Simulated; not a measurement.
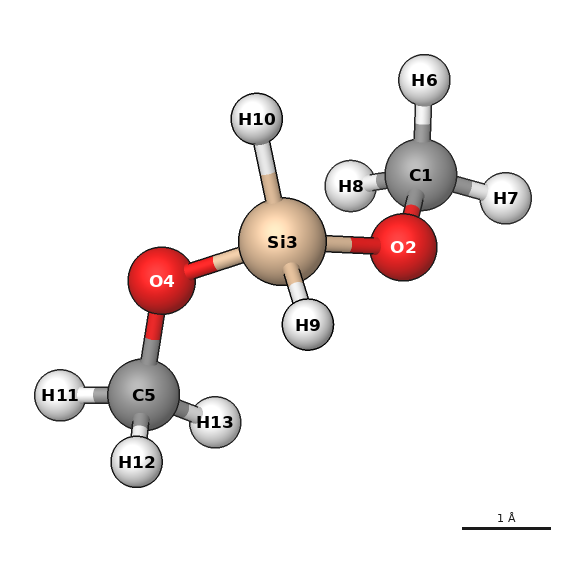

Numbered structure. The geometry was computed by an optimisation with PBE-D4/def2-SVP. No frequency run is at hand to confirm it as a minimum.

Estimate the angles O2–C1–H6, O2–C1–H7, O2–C1–H8, C1–O2–Si3, O2–Si3–O4, O2–Si3–H9, O2–Si3–H10, O4–Si3–H9, O4–Si3–H10, Si3–O4–C5, O4–C5–H11, O4–C5–H12, O4–C5–H13.

```csv
angle,degrees
O2–C1–H6,112.1
O2–C1–H7,108.6
O2–C1–H8,112.2
C1–O2–Si3,123.0
O2–Si3–O4,112.5
O2–Si3–H9,103.9
O2–Si3–H10,111.5
O4–Si3–H9,111.7
O4–Si3–H10,103.8
Si3–O4–C5,123.3
O4–C5–H11,108.6
O4–C5–H12,112.0
O4–C5–H13,112.3
```

Timing: the calculation behind this (13 atoms in its input) took 11 s on 4 threads of Intel Xeon Platinum 8259CL. The host was shared with other jobs. The program was a development build.
